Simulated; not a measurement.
# An S vacancy in chalcopyrite AgGaS2, 63 atoms, charge 0

How high is the barrier for this jump? The start is relaxed, a band joins it to the far end, and PBEsol and HSE06 are the levels used.

Program: an electronic-structure code, PAW, plane waves. These are calculated values, not measurements.

## Step 1: The system as built

63 atoms (16 Ag, 16 Ga, 31 S); a = 11.304 Å, b = 11.304 Å, c = 10.496 Å, α = 90.00°, β = 90.00°, γ = 90.00°. All atoms were shaken off their sites by about 0.02 Å along each axis. Defect site 1: (0.609, 0.625, 0.625).

The runs, in order: (2) PBEsol relaxation at the single k point (¼, ¼, ¼), on 1 × NVIDIA GB200 with 8 threads of Arm Neoverse-V2; (3) HSE06 single point at the single k point (¼, ¼, ¼), on 1 × NVIDIA GB200 with 8 threads of Arm Neoverse-V2; (4) PBEsol band at the single k point (¼, ¼, ¼), on 1 × NVIDIA GB200 with 8 threads of Arm Neoverse-V2; (5) HSE06 single point at the single k point (¼, ¼, ¼), on 1 × NVIDIA GB200 with 8 threads of Arm Neoverse-V2.

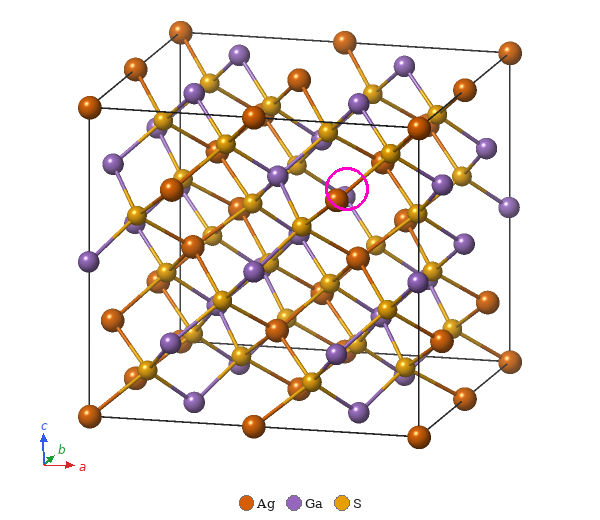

The starting cell, seen slightly off an axis (silver orange, gallium purple, sulfur amber). Rings mark the defect. Atoms on faces are repeated.

## Step 2: PBEsol relaxation in the fixed cell

in.yaml

```yaml
crystal:
  lattice:
    - [11.304185, 0.000002, -0.000026]
    - [0.000002, 11.304185, -0.000026]
    - [-0.000023, -0.000023, 10.495578]
  atoms:
    - { symbol: Ag, position: [0.001514, 0.999576, 0.998609] }
    - { symbol: Ag, position: [0.002157, 0.500190, 0.000737] }
    - { symbol: Ag, position: [0.499256, 0.000811, 0.999189] }
    - { symbol: Ag, position: [0.498442, 0.501776, 0.998984] }
    - { symbol: Ag, position: [0.001238, 0.250727, 0.248636] }
    - { symbol: Ag, position: [0.002543, 0.748946, 0.252900] }
    - { symbol: Ag, position: [0.500736, 0.250327, 0.249729] }
    - { symbol: Ag, position: [0.500268, 0.747198, 0.249890] }
    - { symbol: Ag, position: [0.250353, 0.998203, 0.749390] }
    - { symbol: Ag, position: [0.249866, 0.503269, 0.750427] }
    - { symbol: Ag, position: [0.751211, 0.999946, 0.749120] }
    - { symbol: Ag, position: [0.752945, 0.500729, 0.750005] }
    - { symbol: Ag, position: [0.245191, 0.249856, 0.503423] }
    - { symbol: Ag, position: [0.248762, 0.751335, 0.505137] }
    - { symbol: Ag, position: [0.745999, 0.251747, 0.499119] }
    - { symbol: Ag, position: [0.752949, 0.751923, 0.501052] }
    - { symbol: Ga, position: [0.998159, 0.998878, 0.499626] }
    - { symbol: Ga, position: [0.999118, 0.503069, 0.501785] }
    - { symbol: Ga, position: [0.499301, 0.001426, 0.500120] }
    - { symbol: Ga, position: [0.498956, 0.498316, 0.500333] }
    - { symbol: Ga, position: [0.246332, 0.000834, 0.251885] }
    - { symbol: Ga, position: [0.249516, 0.501822, 0.252854] }
    - { symbol: Ga, position: [0.750433, 0.999019, 0.250475] }
    - { symbol: Ga, position: [0.748545, 0.498678, 0.250777] }
    - { symbol: Ga, position: [0.249218, 0.249976, 0.000158] }
    - { symbol: Ga, position: [0.247704, 0.751135, 0.002035] }
    - { symbol: Ga, position: [0.748781, 0.250614, 0.000313] }
    - { symbol: Ga, position: [0.749933, 0.748034, 0.000839] }
    - { symbol: Ga, position: [0.002420, 0.251336, 0.754458] }
    - { symbol: Ga, position: [0.998099, 0.751486, 0.750479] }
    - { symbol: Ga, position: [0.502643, 0.251386, 0.749239] }
    - { symbol: Ga, position: [0.498914, 0.749069, 0.746116] }
    - { symbol: S, position: [0.141436, 0.126785, 0.126603] }
    - { symbol: S, position: [0.142267, 0.624975, 0.124003] }
    - { symbol: S, position: [0.641121, 0.124355, 0.122720] }
    - { symbol: S, position: [0.640098, 0.625413, 0.123804] }
    - { symbol: S, position: [0.109770, 0.124939, 0.625937] }
    - { symbol: S, position: [0.110924, 0.626272, 0.623004] }
    - { symbol: S, position: [0.611134, 0.122459, 0.624313] }
    - { symbol: S, position: [0.357705, 0.375194, 0.126254] }
    - { symbol: S, position: [0.357278, 0.875591, 0.127357] }
    - { symbol: S, position: [0.855785, 0.376766, 0.123601] }
    - { symbol: S, position: [0.859542, 0.877297, 0.126564] }
    - { symbol: S, position: [0.374080, 0.106725, 0.373250] }
    - { symbol: S, position: [0.377981, 0.608262, 0.372982] }
    - { symbol: S, position: [0.874575, 0.109667, 0.376543] }
    - { symbol: S, position: [0.873323, 0.610578, 0.378271] }
    - { symbol: S, position: [0.126646, 0.390553, 0.378021] }
    - { symbol: S, position: [0.127244, 0.891085, 0.375180] }
    - { symbol: S, position: [0.623177, 0.388824, 0.376200] }
    - { symbol: S, position: [0.623549, 0.891752, 0.377709] }
    - { symbol: S, position: [0.125100, 0.358926, 0.877298] }
    - { symbol: S, position: [0.127607, 0.859468, 0.876859] }
    - { symbol: S, position: [0.626173, 0.357165, 0.873166] }
    - { symbol: S, position: [0.622856, 0.859047, 0.875106] }
    - { symbol: S, position: [0.391456, 0.375711, 0.623515] }
    - { symbol: S, position: [0.388152, 0.875021, 0.624709] }
    - { symbol: S, position: [0.892386, 0.375607, 0.623737] }
    - { symbol: S, position: [0.888664, 0.877332, 0.622320] }
    - { symbol: S, position: [0.375970, 0.139742, 0.871661] }
    - { symbol: S, position: [0.374646, 0.641740, 0.872958] }
    - { symbol: S, position: [0.875990, 0.140375, 0.873938] }
    - { symbol: S, position: [0.878366, 0.643101, 0.878275] }
  symmetry: { detect: false }
kpoints:
  mp_grid: { grid: [1, 1, 1], shift: [0.25, 0.25, 0.25] }
hamiltonian:
  xc: pbesol
scf:
  occupations: { method: fermi_dirac, width: 0.01 }
relax:
  f_tol: 0.03
  max_steps: 80
  escape_saddle: false
  adjacent_minimum: "off"
output:
  forces: true
  eigenvalues: true
  populations: true
```

Run with:

```bash
dft run in.yaml --threads 8 --pin off --max-ram 118750MiB --runs-dir r --events-out ev --progress --plain --backend cuda --devices 0, --max-vram 170GiB
```

What it wrote:

```text
Pseudopotentials: kind: paw
Functional definition: PBEsol
  exchange = pbesol_x
  correlation = pbesol_c
Crystal: 63 atoms, lattice volume = 1341.173 Å³
Basis set: ecut = 420 eV, 26175 PW (Γ), exchange–correlation on 160×160×144 points (8 copies of the dense FFT grid, shifted against one another)
Bands: 419, of which v1, the nominal top of the filled ones, is band 349 counted from 1 (348 counted from 0)
Symmetry: 1 space group operations
k-points: 1
Non-local potential: Ag, projectors of the file, l = 0: 3, l = 1: 2, l = 2: 2, l = 3: 1
Non-local potential: Ga, projectors of the file, l = 0: 2, l = 1: 2, l = 2: 3, l = 3: 1
Non-local potential: S, projectors of the file, l = 0: 2, l = 1: 2, l = 2: 2
PAW form: soft (Blöchl's): semilocal exchange-correlation on the pseudo side does not see the compensation charge
PAW frozen core: Ag, regenerated for the run's functional, and the local potential with it (the file was generated under x = pbe(κ = 0.804, μ = 0.2195149727645171), c = pbe(β = 0.06672455060314922))
PAW frozen core: Ga, regenerated for the run's functional, and the local potential with it (the file was generated under x = pbe(κ = 0.804, μ = 0.2195149727645171), c = pbe(β = 0.06672455060314922))
PAW frozen core: S, regenerated for the run's functional, and the local potential with it (the file was generated under x = pbe(κ = 0.804, μ = 0.2195149727645171), c = pbe(β = 0.06672455060314922))
PAW one-centre angular grid: Ag, 590 points (default); XC on 64 Gauss nodes
PAW one-centre angular grid: Ga, 590 points (default); XC on 64 Gauss nodes
PAW one-centre angular grid: S, 110 points (default); XC on 64 Gauss nodes
Initial density: superposition of atomic densities (neutral atoms: chi_scale 0, normalization atom), corrected by the library's trained network
Initial wavefunctions: pseudopotential atomic-orbital guess
Functional: x = pbesol(κ = 0.804, μ = 0.12345679012345678), c = pbesol(β = 0.046)
SCF iter   1: F=—  HF=-207708.504610 eV  |F-HF|=—  |Δ(HF+E_count)|=         —  Δρ=5.89e-3  dr2=6.06e-1  ethr=1.77e-3  ⟨swp⟩=6.0  Hψ=1596  notcnv=0
preconditioner: auto → Resta (q_TF=auto, 2.447 Å⁻¹)  ε∞=5.2  [insulator: Δε(μ)=0.922 eV  Ē_g=11.866 eV  σ=0.010 eV  W_gap=1.00  n_scr=324 (ndim 8)  ℏωp=24.2 eV  f_vac=0.043  D(μ)=0.00/eV (n_scr^D=0)  ε∞_Penn≈5.2]
SCF iter   2: F=—  HF=-207708.358487 eV  |F-HF|=—  |Δ(HF+E_count)|=   1.46e-1  Δρ=2.00e-3  dr2=8.13e-2  ethr=8.68e-5  ⟨swp⟩=2.0  Hψ=661  notcnv=0  defer=65
[... 3 lines of SCF cycles left out ...]
SCF iter   6: F=—  HF=-207708.346825 eV  |F-HF|=—  |Δ(HF+E_count)|=   1.01e-4  Δρ=5.02e-5  dr2=3.02e-5  ethr=2.72e-8  ⟨swp⟩=2.0  Hψ=639  notcnv=0  defer=65
SCF iter   7: F=-207708.346855 eV  HF=-207708.346854 eV  |F-HF|=4.86e-7  |Δ(HF+E_count)|=   2.89e-5  Δρ=1.36e-5  dr2=3.05e-6  ethr=3.22e-9  ⟨swp⟩=10.0  Hψ=1679  notcnv=0
SCF 1 converged in 7 iterations: F = -207708.346855 eV  dr2 = 3.05e-6
relax step   1: F+E_penalty+E_count = -207708.34685464 eV  Δ(F+E_penalty+E_count) = +0.000e0 eV  max|allowed force component| = 8.411e-1 eV/Å  Δτ_max = 0.0000 Å  (7 SCF iters, dr2 threshold 2.25e-5 eV, accepted)
[... from here on, the SCF cycles and remarks between the steps are left out ...]
relax step   2: F+E_penalty+E_count = -207708.91225683 eV  Δ(F+E_penalty+E_count) = -5.654e-1 eV  max|allowed force component| = 5.173e-1 eV/Å  Δτ_max = 0.1966 Å  (6 SCF iters, dr2 threshold 4.42e-5 eV, accepted)
relax step   3: F+E_penalty+E_count = -207709.18859739 eV  Δ(F+E_penalty+E_count) = -2.763e-1 eV  max|allowed force component| = 1.333e-1 eV/Å  Δτ_max = 0.1988 Å  (7 SCF iters, dr2 threshold 1.67e-5 eV, accepted)
relax step   4: F+E_penalty+E_count = -207709.24496348 eV  Δ(F+E_penalty+E_count) = -5.637e-2 eV  max|allowed force component| = 1.751e-1 eV/Å  Δτ_max = 0.1631 Å  (8 SCF iters, dr2 threshold 1.18e-6 eV, accepted)
relax step   5: F+E_penalty+E_count = -207709.27092993 eV  Δ(F+E_penalty+E_count) = -2.597e-2 eV  max|allowed force component| = 5.821e-2 eV/Å  Δτ_max = 0.0350 Å  (6 SCF iters, dr2 threshold 2.04e-6 eV, accepted)
relax step   6: F+E_penalty+E_count = -207709.32375191 eV  Δ(F+E_penalty+E_count) = -5.282e-2 eV  max|allowed force component| = 1.560e-1 eV/Å  Δτ_max = 0.1599 Å  (8 SCF iters, accepted)
relax step   7: F+E_penalty+E_count = -207709.44884946 eV  Δ(F+E_penalty+E_count) = -1.251e-1 eV  max|allowed force component| = 2.503e-1 eV/Å  Δτ_max = 0.1944 Å  (6 SCF iters, dr2 threshold 2.69e-6 eV, accepted)
relax step   8: F+E_penalty+E_count = -207709.60865749 eV  Δ(F+E_penalty+E_count) = -1.598e-1 eV  max|allowed force component| = 2.333e-1 eV/Å  Δτ_max = 0.1945 Å  (5 SCF iters, dr2 threshold 6.27e-5 eV, accepted)
relax step   9: F+E_penalty+E_count = -207709.72212927 eV  Δ(F+E_penalty+E_count) = -1.135e-1 eV  max|allowed force component| = 9.640e-2 eV/Å  Δτ_max = 0.1951 Å  (6 SCF iters, dr2 threshold 4.73e-5 eV, accepted)
relax step  10: F+E_penalty+E_count = -207709.73238658 eV  Δ(F+E_penalty+E_count) = -1.026e-2 eV  max|allowed force component| = 1.806e-1 eV/Å  Δτ_max = 0.2000 Å  (8 SCF iters, dr2 threshold 1.59e-6 eV, accepted)
relax step  11: F+E_penalty+E_count = -207709.75003216 eV  Δ(F+E_penalty+E_count) = -1.765e-2 eV  max|allowed force component| = 9.272e-2 eV/Å  Δτ_max = 0.0912 Å  (6 SCF iters, dr2 threshold 5.56e-6 eV, accepted)
relax step  12: F+E_penalty+E_count = -207709.75405908 eV  Δ(F+E_penalty+E_count) = -4.027e-3 eV  max|allowed force component| = 2.943e-2 eV/Å  Δτ_max = 0.0228 Å  (5 SCF iters, dr2 threshold 2.27e-6 eV, accepted)
relax step  13: F+E_penalty+E_count = -207709.75405978 eV  Δ(F+E_penalty+E_count) = -6.974e-7 eV  max|allowed force component| = 2.939e-2 eV/Å  Δτ_max = 0.0000 Å  (4 SCF iters, accepted)
SCF converged after 4 iterations
Free energy (F): -207709.754060 eV
Harris-Foulkes:  -207709.754060 eV  (|F-HF|=4.45e-9)
Internal energy: -207709.754060 eV  (E = F + TS)
E sigma→0 (E₀):  -207709.754060 eV
Fermi energy:    7.775191 eV
--- Per-component energies (eV) ---
  E_band       = -7230.521945
  E_kinetic    = 13585.263436
  E_local      = -90597.274167  (includes V_loc(G=0)·N_el)
  E_nonlocal   = 9077.881288
  E_hartree    = 40730.381790
  E_xc         = -6982.657081
  E_vxc        = -7347.249816  (∫ρ·V_xc dr)
  E_paw        = -110714.191463  (= ΣΔE_a)
  E_vpaw       = -13409.917890  (= ΣTr[D̂ρ^β])
  E_aug_tail   = 0.002815  (compensation charges beyond the density's cutoff)
  E_ewald      = -62830.052575
  E_core_change = 20.891898  (= ΣΔE_core)
  E_smearing   = -0.000000  (= −TS)
  E_closure    = 0.000000  (closes the sum)
  Σ components = -207709.754060   (vs F -207709.754060, Δ=0.00e0)
--- Forces (eV/Å), atoms counted from 1 ---
  atom   1  Ag     0.00682791    -0.00180349    -0.00142567
  atom   2  Ag     0.01352245     0.00518947     0.01608728
  atom   3  Ag     0.00303345     0.00614777    -0.00203163
  atom   4  Ag    -0.00066013    -0.00074731    -0.00737915
  atom   5  Ag     0.00440516     0.00788038    -0.00188047
  atom   6  Ag    -0.00528085    -0.00650248    -0.00179229
  atom   7  Ag     0.00536254    -0.00131443     0.00459993
  atom   8  Ag     0.00465349    -0.00010028     0.00691056
  atom   9  Ag     0.00194620     0.00665249     0.00465897
  atom  10  Ag     0.00189354    -0.00064078     0.00593689
  atom  11  Ag     0.00545348     0.01067250     0.00706994
  atom  12  Ag    -0.00004359     0.02006481    -0.01376708
  atom  13  Ag     0.00191004    -0.00697406    -0.00603597
  atom  14  Ag    -0.00129221     0.00293406    -0.00411607
  atom  15  Ag     0.00231341    -0.00693358    -0.00843668
  atom  16  Ag    -0.00534887    -0.02938635     0.01360328
  atom  17  Ga    -0.00576016    -0.00475147    -0.00910272
  atom  18  Ga     0.01795805     0.00284261     0.01217097
  atom  19  Ga    -0.02325579     0.00391339     0.01751018
  atom  20  Ga    -0.00391120     0.00919114     0.00693099
  atom  21  Ga    -0.01190746    -0.00693379     0.00550196
  atom  22  Ga     0.01972271    -0.00632071     0.01075869
  atom  23  Ga     0.00157808     0.02021906    -0.01142702
  atom  24  Ga     0.00488709    -0.00206140    -0.00235088
  atom  25  Ga    -0.01057886     0.00774865    -0.00080323
  atom  26  Ga     0.01444217     0.00217058     0.00653072
  atom  27  Ga    -0.00866848    -0.00411366    -0.00717205
  atom  28  Ga     0.00115733     0.00167398    -0.00370450
  atom  29  Ga     0.00761267    -0.00420754     0.01559765
  atom  30  Ga     0.01793958    -0.01074709    -0.00583953
  atom  31  Ga    -0.02399975     0.01411123    -0.00663182
  atom  32  Ga     0.00421591    -0.00261053    -0.00825126
  atom  33  S      0.00612318    -0.00194741    -0.00064246
  atom  34  S     -0.01668532     0.00389679    -0.01579023
  atom  35  S      0.00012496    -0.00695239     0.00279470
  atom  36  S     -0.00381025     0.00196948     0.00162494
  atom  37  S      0.00741201     0.00451607     0.00646192
  atom  38  S     -0.01153350     0.00153685    -0.00171371
  atom  39  S      0.00208782    -0.01088898    -0.00731930
  atom  40  S     -0.00385858     0.00962945     0.00073387
  atom  41  S     -0.00914046    -0.01730681    -0.00876242
  atom  42  S      0.00141489     0.00646896     0.00687158
  atom  43  S     -0.00033352    -0.01024831     0.00138475
  atom  44  S      0.01022500     0.00347169     0.01350610
  atom  45  S     -0.00963732     0.00117695    -0.01331072
  atom  46  S     -0.00415001    -0.00453830     0.01719814
  atom  47  S     -0.00684892    -0.00020027    -0.01405732
  atom  48  S     -0.01691309     0.00294124     0.00986610
  atom  49  S      0.01382503     0.00963115    -0.00342187
  atom  50  S     -0.00592680    -0.01037577    -0.00550943
  atom  51  S      0.00086613    -0.00934635    -0.01256624
  atom  52  S      0.00709076    -0.01257417    -0.00077493
  atom  53  S     -0.01578175    -0.00257877    -0.01073750
  atom  54  S      0.00700974    -0.00438715     0.02390503
  atom  55  S     -0.00105479     0.00301554     0.01180194
  atom  56  S      0.01484211    -0.00428381     0.00786916
  atom  57  S      0.01343692     0.00182387    -0.00717536
  atom  58  S     -0.01087877     0.01068758    -0.00843412
  atom  59  S     -0.00386444     0.00933149    -0.00956329
  atom  60  S      0.01274298    -0.00465653    -0.01607436
  atom  61  S     -0.00087323    -0.00810118     0.00330779
  atom  62  S     -0.00499047     0.00018009    -0.01287056
  atom  63  S     -0.01107093     0.01283811     0.00968319
  max |Σ_I F_I| component: 2.27e-5 eV/Å
--- Band table (eV) ---
  k-point 0: bands = [... 337 lower levels ..., "6.6533", "6.6960", "6.7459", "6.8279", "6.8640", "6.9119", "6.9818", "7.0274", "7.0552", "7.0962", "7.1550", "7.2656", "8.2848", "9.2030", "9.5100", "9.5308", "9.6476", "9.8400", "9.8872", "9.9890", "10.0880", "10.1340", "10.2454", "10.2906", ... 58 higher levels ...]
--- Relaxed structure (13 steps of the walk, 13 accepted, 0 SCFs on fresh bases) ---
  F+E_penalty+E_count = -207709.75405978 eV   max|allowed force component| = 2.939e-2 eV/Å
  atoms:
    - { symbol: Ag, position: [0.002394897331207397, 1.0000799307252966, 1.0016802992675828] }
    - { symbol: Ag, position: [-0.0009354897141624184, 0.5102025527166426, -0.005728157113523685] }
[... 9 atoms left out ...]
    - { symbol: Ag, position: [0.6843435774836523, 0.5435172244789088, 0.7181946144952647] }
[... 3 atoms left out ...]
    - { symbol: Ag, position: [0.6797451280931336, 0.7033831324366582, 0.5272830353932375] }
[... 3 atoms left out ...]
    - { symbol: Ga, position: [0.5247479365744423, 0.5090206961006766, 0.5144677301529625] }
[... 11 atoms left out ...]
    - { symbol: Ga, position: [0.5221401393327724, 0.7414166960046374, 0.7357452746994922] }
[... 12 atoms left out ...]
    - { symbol: S, position: [0.3829275964094612, 0.6070980237580885, 0.3865110343207966] }
[... 4 atoms left out ...]
    - { symbol: S, position: [0.6296587433230239, 0.3902231429037967, 0.3758891012089539] }
[... 4 atoms left out ...]
    - { symbol: S, position: [0.6268404916030936, 0.8599732329678587, 0.8739093584870061] }
    - { symbol: S, position: [0.39974571397534775, 0.3790766364713221, 0.6212183819000316] }
[... 4 atoms left out ...]
    - { symbol: S, position: [0.3842107297233957, 0.6414078862337006, 0.8657214395005237] }
[... 2 atoms left out; the next input holds them all, rounded ...]
--- Löwdin populations: 63 sites ---
  site symbol       q [e]
     0     Ag     18.4132
     1     Ag     18.4148
[... 9 atoms left out ...]
    11     Ag     18.4203
[... 3 atoms left out ...]
    15     Ag     18.4226
[... 3 atoms left out ...]
    19     Ga     12.9824
[... 11 atoms left out ...]
    31     Ga     12.9763
[... 12 atoms left out ...]
    44      S      6.3157
[... 4 atoms left out ...]
    49      S      6.2834
[... 4 atoms left out ...]
    54      S      6.2859
    55      S      6.2882
[... 4 atoms left out ...]
    60      S      6.3051
[... 2 atoms left out ...]
  spilling = 0.005103 (of n_electrons = 698.000000)
```

It took 9.6 s on 1 × NVIDIA GB200 with 8 threads of Arm Neoverse-V2, shared host; peak host memory 2 GiB.

Step by step:

| accepted step | energy change (eV) | largest force component (eV/Å) | SCF cycles |
| --- | --- | --- | --- |
| 1 | 0.000 | 0.841 | 7 |
| 2 | -0.565 | 0.517 | 6 |
| 3 | -0.842 | 0.133 | 7 |
| 4 | -0.898 | 0.175 | 8 |
| 5 | -0.924 | 0.058 | 6 |
| 6 | -0.977 | 0.156 | 8 |
| 7 | -1.102 | 0.250 | 6 |
| 8 | -1.262 | 0.233 | 5 |
| 9 | -1.375 | 0.096 | 6 |
| 10 | -1.386 | 0.181 | 8 |
| 11 | -1.403 | 0.093 | 6 |
| 12 | -1.407 | 0.029 | 5 |
| 13 | -1.407 | 0.029 | 4 |

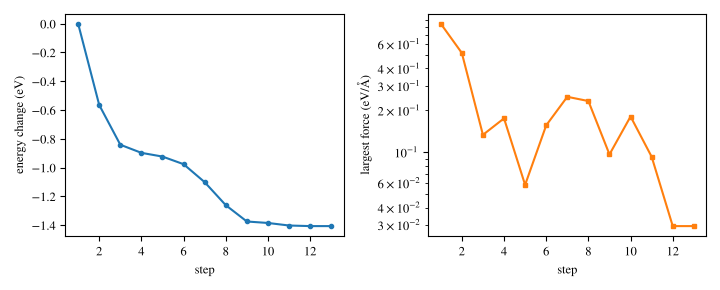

Energy and largest force component along the relaxation.

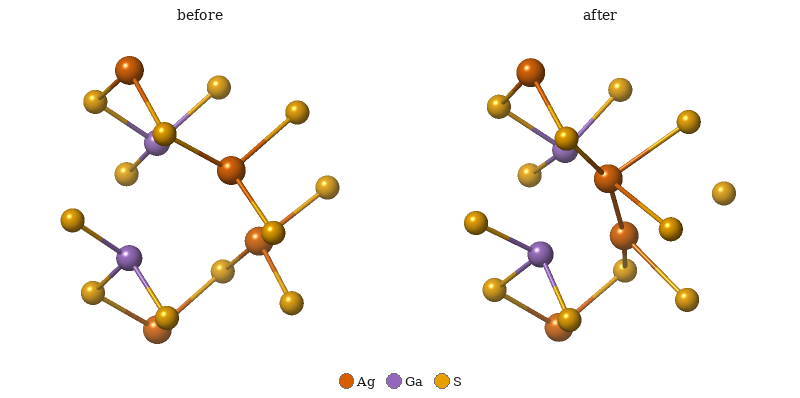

Close-up of the defect before (left) and after (right) the relaxation.

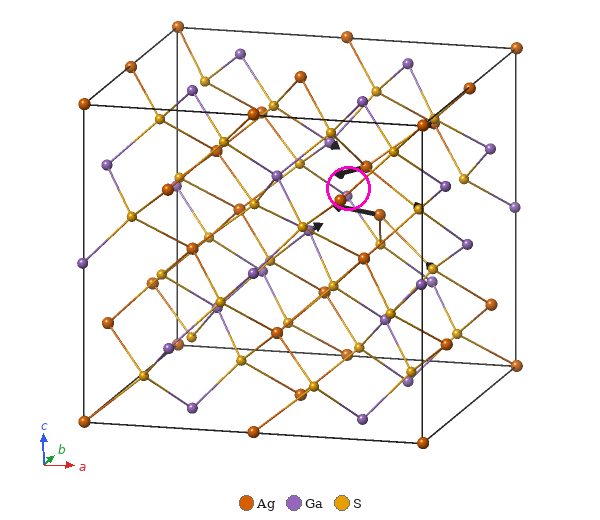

The relaxed cell; black arrows show the larger shifts of the atoms, drawn 1.6 times longer.

The shell about the vacant site (Å):

| atom | before (Å) | after (Å) | own shift (Å) |
| --- | --- | --- | --- |
| Ag16 | 2.529 | 1.573 | 1.030 |
| Ag12 | 2.517 | 1.590 | 0.973 |
| Ga20 | 2.305 | 1.994 | 0.349 |
| Ga32 | 2.266 | 2.012 | 0.297 |
| S45 | 3.723 | 3.584 | 0.153 |
| S61 | 3.719 | 3.589 | 0.132 |
| S56 | 3.741 | 3.651 | 0.104 |
| S57 | 3.772 | 3.673 | 0.119 |

Spacing of the frontier levels at the single k point (¼, ¼, ¼): 1.02 eV (7.266 to 8.285 eV).

(Continued in part 2 of 3.)
